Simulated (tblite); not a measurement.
Geometry relaxation, with input and output: GeH$_{4}$SO$_{3}$

GeH$_{4}$SO$_{3}$, computed with GFN2-xTB geometry optimisation, gas phase (tblite 0.8.0).

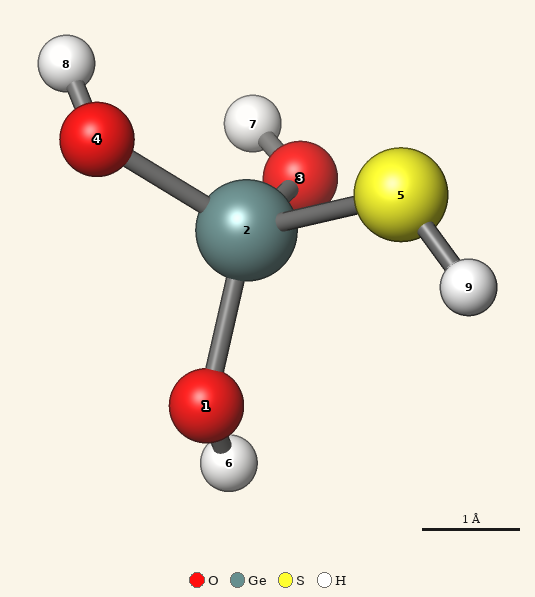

**Figure 1.** The starting structure (ball-and-stick view, seen at a tilt; atoms are numbered from 1 in the order of the input). Sticks mark near contacts.

### Input
```
{"job": {"kind": "relax", "xc": "GFN2-xTB", "basis": "xTB"}, "charge": 0, "multiplicity": 1}
O     -0.351475     2.147918    -0.950290
Ge    -0.866827     0.358173    -0.827894
O     -0.666242    -0.440752    -2.467309
O      0.248027    -0.490323     0.418544
S     -3.005155     0.229952    -0.133795
H     -0.201731     2.620131    -1.773285
H      0.021128    -1.102261    -2.727125
H      0.683709    -1.339306     0.266288
H     -3.833596     1.270097    -0.057152
```

The first line tells a small driver script what to run in tblite; the rest is the geometry in Å.

Machine: 1 CPU thread, shared host.

Run as:
```bash
OMP_NUM_THREADS=1 python <driver script> task.json out
```

### What the program printed
```
step      E/eV     max force
  0    -530.03372    1.499
  1    -530.15575    0.979
  2    -530.36570    1.592
  3    -530.44762    1.266
  4    -530.55379    1.504
  5    -530.68035    1.307
  6    -530.76127    1.118
  7    -530.79492    0.509
  8    -530.81692    0.411
  9    -530.83256    0.411
 10    -530.84207    0.289
 11    -530.84836    0.262
 12    -530.85521    0.259
 13    -530.86400    0.367
 14    -530.87932    0.580
 15    -530.89654    0.598
 16    -530.91134    0.313
 17    -530.91751    0.153
 18    -530.91955    0.144
 19    -530.92244    0.244
 20    -530.92788    0.335
 21    -530.93565    0.314
 22    -530.94263    0.235
 23    -530.94692    0.155
 24    -530.94935    0.182
 25    -530.95215    0.209
 26    -530.95758    0.208
 27    -530.96778    0.217
 28    -530.97266    0.228
 29    -530.97576    0.232
 30    -530.98033    0.195
 31    -530.99005    0.282
 32    -530.99848    0.277
 33    -531.00491    0.264
 34    -531.00859    0.277
 35    -531.01186    0.261
 36    -531.01396    0.536
 37    -531.01901    0.345
 38    -531.02396    0.249
 39    -531.02877    0.280
 40    -531.02914    0.228
 41    -531.03064    0.118
 42    -531.03178    0.170
 43    -531.03367    0.243
 44    -531.03790    0.261
 45    -531.04236    0.178
 46    -531.04590    0.215
 47    -531.04563    0.431
 48    -531.04921    0.182
 49    -531.05088    0.181
 50    -531.05622    0.351
 51    -531.05750    0.109
 52    -531.05984    0.204
 53    -531.06086    0.239
 54    -531.06182    0.139
 55    -531.06328    0.204
 56    -531.06668    0.289
 57    -531.07409    0.415
 58    -531.08172    0.473
 59    -531.04202    1.596
 60    -531.08889    0.214
 61    -531.09112    0.151
 62    -531.09299    0.169
 63    -531.09375    0.156
 64    -531.09425    0.102
 65    -531.09530    0.055
 66    -531.09583    0.060
 67    -531.09614    0.077
 68    -531.09636    0.052
 69    -531.09666    0.036
 70    -531.09698    0.049
 71    -531.09744    0.054
 72    -531.09788    0.050
 73    -531.09808    0.030
 74    -531.09815    0.019
 75    -531.09822    0.025
 76    -531.09831    0.030
 77    -531.09844    0.038
 78    -531.09856    0.033
 79    -531.09862    0.015
 80    -531.09864    0.012
 81    -531.09865    0.012
 82    -531.09866    0.015
 83    -531.09870    0.021
 84    -531.09876    0.027
 85    -531.09886    0.030
 86    -531.09897    0.024
 87    -531.09904    0.021
 88    -531.09907    0.017
 89    -531.09909    0.014
 90    -531.09911    0.013
 91    -531.09914    0.016
 92    -531.09918    0.018
 93    -531.09925    0.028
 94    -531.09936    0.038
 95    -531.09955    0.043
 96    -531.09978    0.037
 97    -531.09993    0.028
 98    -531.09995    0.035
 99    -531.09997    0.013
100    -531.09999    0.012
101    -531.09999    0.011
102    -531.10002    0.015
103    -531.10004    0.018
104    -531.10008    0.020
105    -531.10012    0.022
106    -531.10016    0.030
107    -531.10021    0.033
108    -531.10028    0.029
109    -531.10034    0.020
110    -531.10040    0.014
111    -531.10042    0.012
112    -531.10042    0.007
```

### Trajectory as extended XYZ (Å, eV, eV/Å), 11 of the 29 frames kept, from step=0 to step=112
```
9
Properties=species:S:1:pos:R:3:forces:R:3 step=0 energy=-530.03372
O    -0.3515    2.1479   -0.9503   -0.2950  -1.0420   0.2400
Ge   -0.8668    0.3582   -0.8279    1.1250   0.5920  -0.2030
O    -0.6662   -0.4408   -2.4673    0.5540  -0.3140   0.2770
O     0.2480   -0.4903    0.4185   -0.6840   0.5100  -0.7750
S    -3.0052    0.2300   -0.1338   -0.0010  -1.2900   0.2300
H    -0.2017    2.6201   -1.7733   -0.0880  -0.5190   0.0710
H     0.0211   -1.1023   -2.7271   -0.8840   0.9620   0.7350
H     0.6837   -1.3393    0.2663   -0.4400   0.4710  -0.2470
H    -3.8336    1.2701   -0.0572    0.7130   0.6290  -0.3260
9
Properties=species:S:1:pos:R:3:forces:R:3 step=12 energy=-530.85521
O    -0.4230    2.0396   -0.8722   -0.2560  -0.0360  -0.0150
Ge   -0.9069    0.3731   -0.8230   -0.1520   0.0330   0.0710
O    -0.6921   -0.3021   -2.4439    0.2060  -0.0390   0.1520
O     0.1981   -0.3315    0.3130    0.1090  -0.0250  -0.0960
S    -2.9869    0.0219   -0.1102    0.2150   0.0550  -0.0970
H    -0.2560    2.3934   -1.7438   -0.0030   0.0100  -0.0360
H    -0.0497   -1.0078   -2.5287   -0.1340   0.0780  -0.0490
H     0.5077   -1.2191    0.1621    0.0050  -0.1620   0.0820
H    -3.3634    1.2861   -0.2051    0.0110   0.0860  -0.0110
9
Properties=species:S:1:pos:R:3:forces:R:3 step=24 energy=-530.94935
O    -0.6913    2.0532   -0.8971   -0.0400   0.0440  -0.0080
Ge   -0.8951    0.3429   -0.8179    0.0000   0.1700  -0.0100
O    -0.5510   -0.2166   -2.4421   -0.1070   0.0730  -0.0910
O     0.3630   -0.3236    0.1920   -0.0640   0.0570  -0.0080
S    -2.9640    0.0448   -0.0881    0.0980  -0.1110  -0.0190
H    -0.2410    2.3577   -1.6837    0.0790   0.0250   0.0210
H    -0.1213   -1.0588   -2.5536   -0.0040  -0.1220  -0.0280
H     0.3888   -1.2727    0.2719    0.0210  -0.1160   0.1390
H    -3.2601    1.3268   -0.2336    0.0190  -0.0200   0.0040
9
Properties=species:S:1:pos:R:3:forces:R:3 step=32 energy=-530.99848
O    -0.7245    2.0746   -0.9529    0.1220   0.0470  -0.1390
Ge   -0.8817    0.3564   -0.8984   -0.0300   0.1740  -0.1410
O    -0.5520   -0.1972   -2.5361   -0.0510   0.0200   0.1800
O     0.3627   -0.3036    0.1113    0.2570  -0.0770   0.0690
S    -2.8805   -0.0418   -0.0675   -0.0440  -0.1370  -0.0360
H    -0.0884    2.4293   -1.5802   -0.1230  -0.1490   0.1620
H    -0.2481   -1.0996   -2.6016   -0.0180  -0.0350  -0.1140
H     0.2831   -1.1820    0.4784   -0.0630   0.0640   0.0260
H    -3.2426    1.2174   -0.2051   -0.0510   0.0930  -0.0060
9
Properties=species:S:1:pos:R:3:forces:R:3 step=44 energy=-531.03790
O    -0.7140    2.0890   -1.0009    0.0470  -0.0480  -0.0310
Ge   -0.8474    0.3674   -0.9516   -0.0040  -0.0480   0.1530
O    -0.5729   -0.1807   -2.5775    0.0520  -0.0590  -0.0890
O     0.4403   -0.3106    0.0329   -0.1510  -0.1640   0.0560
S    -2.8224   -0.1522   -0.1142   -0.0680   0.0860  -0.0130
H     0.0694    2.4146   -1.4443   -0.0400  -0.0090   0.0160
H    -0.4295   -1.1158   -2.7240   -0.0240   0.1150   0.0300
H     0.1731   -0.9528    0.6952    0.1410   0.1930  -0.1030
H    -3.2686    1.0947   -0.1675    0.0470  -0.0650  -0.0190
9
Properties=species:S:1:pos:R:3:forces:R:3 step=56 energy=-531.06668
O    -0.6789    2.0314   -0.9102    0.0400   0.0230   0.0030
Ge   -0.8786    0.3090   -0.9318    0.0390   0.0320  -0.0520
O    -0.5687   -0.1157   -2.5854   -0.0470  -0.0600  -0.0140
O     0.4313   -0.4445   -0.0612    0.0090  -0.1960   0.2130
S    -2.9021   -0.1744   -0.1860    0.0670   0.0300   0.0300
H     0.0860    2.3062   -1.4184   -0.0850   0.0420   0.0480
H    -0.5224   -1.0443   -2.8044    0.0170   0.0150   0.0000
H     0.3480   -0.7061    0.8578   -0.0590   0.1340  -0.2080
H    -3.2868    1.0920   -0.2124    0.0200  -0.0220  -0.0210
9
Properties=species:S:1:pos:R:3:forces:R:3 step=68 energy=-531.09636
O    -0.6167    1.9764   -0.7694   -0.0090   0.0090   0.0260
Ge   -0.8561    0.2626   -0.9304    0.0060   0.0170  -0.0050
O    -0.6087   -0.1037   -2.6074   -0.0170   0.0240   0.0100
O     0.3717   -0.6478   -0.0913    0.0070  -0.0200   0.0050
S    -2.8772   -0.1343   -0.1393    0.0030  -0.0130   0.0030
H    -0.0510    2.3792   -1.4253    0.0360  -0.0130  -0.0350
H    -0.4896   -1.0239   -2.8340    0.0100  -0.0040   0.0150
H     0.4079   -0.5766    0.8609   -0.0120   0.0100  -0.0200
H    -3.2523    1.1219   -0.3158   -0.0240  -0.0100   0.0010
9
Properties=species:S:1:pos:R:3:forces:R:3 step=80 energy=-531.09864
O    -0.5799    1.9829   -0.7599   -0.0040  -0.0050  -0.0020
Ge   -0.8607    0.2738   -0.9231   -0.0020   0.0010   0.0000
O    -0.6313   -0.0889   -2.6036    0.0000  -0.0020   0.0020
O     0.3559   -0.6665   -0.0995    0.0020   0.0030  -0.0010
S    -2.8786   -0.1383   -0.1277    0.0050   0.0020   0.0100
H    -0.0344    2.3623   -1.4475    0.0040  -0.0010   0.0020
H    -0.4700   -1.0065   -2.8158   -0.0020   0.0050  -0.0030
H     0.4184   -0.5685    0.8486   -0.0010  -0.0030   0.0020
H    -3.2916    1.1033   -0.3234   -0.0020  -0.0010  -0.0100
9
Properties=species:S:1:pos:R:3:forces:R:3 step=88 energy=-531.09907
O    -0.5858    1.9847   -0.7684    0.0010  -0.0070   0.0060
Ge   -0.8627    0.2739   -0.9197    0.0070   0.0070   0.0040
O    -0.6402   -0.0834   -2.6023   -0.0060  -0.0020   0.0030
O     0.3600   -0.6615   -0.0985    0.0040   0.0070  -0.0150
S    -2.8695   -0.1353   -0.0982    0.0010   0.0000  -0.0040
H    -0.0151    2.3516   -1.4423    0.0000   0.0080   0.0030
H    -0.4721   -0.9972   -2.8239   -0.0040  -0.0100   0.0040
H     0.4148   -0.5690    0.8505    0.0030  -0.0060   0.0060
H    -3.3015    1.0897   -0.3491   -0.0070   0.0020  -0.0080
9
Properties=species:S:1:pos:R:3:forces:R:3 step=100 energy=-531.09999
O    -0.5765    1.9938   -0.7637    0.0010  -0.0030  -0.0010
Ge   -0.8607    0.2839   -0.9060    0.0030   0.0030   0.0030
O    -0.6813   -0.0859   -2.5918    0.0070   0.0020   0.0010
O     0.3780   -0.6543   -0.1133   -0.0030   0.0000   0.0100
S    -2.8532   -0.1116   -0.0473    0.0000  -0.0050   0.0000
H     0.0061    2.3594   -1.4279    0.0000   0.0010   0.0000
H    -0.4841   -0.9967   -2.8025   -0.0090  -0.0010   0.0000
H     0.4336   -0.5924    0.8385    0.0030   0.0020  -0.0110
H    -3.3339    1.0574   -0.4380   -0.0020   0.0010  -0.0030
9
Properties=species:S:1:pos:R:3:forces:R:3 step=112 energy=-531.10042
O    -0.5586    1.9926   -0.7470    0.0000  -0.0010   0.0040
Ge   -0.8543    0.2860   -0.8968   -0.0040  -0.0020   0.0020
O    -0.6844   -0.0753   -2.5855    0.0000   0.0050   0.0010
O     0.3802   -0.6601   -0.1085   -0.0010   0.0020  -0.0060
S    -2.8489   -0.1126   -0.0430    0.0010   0.0010   0.0000
H     0.0185    2.3595   -1.4151    0.0020   0.0020  -0.0050
H    -0.5359   -0.9928   -2.8063    0.0010  -0.0050  -0.0020
H     0.4605   -0.5721    0.8391    0.0000  -0.0010   0.0070
H    -3.3494    1.0284   -0.4889    0.0010  -0.0020   0.0000
```

### Summary

- outcome: converged
- total energy: −531.1004 eV
- wall time: 1.4 s
- peak memory: 0.18 GiB

Hardware used: one thread of Intel Xeon 6975P-C. The machine was shared with other jobs.
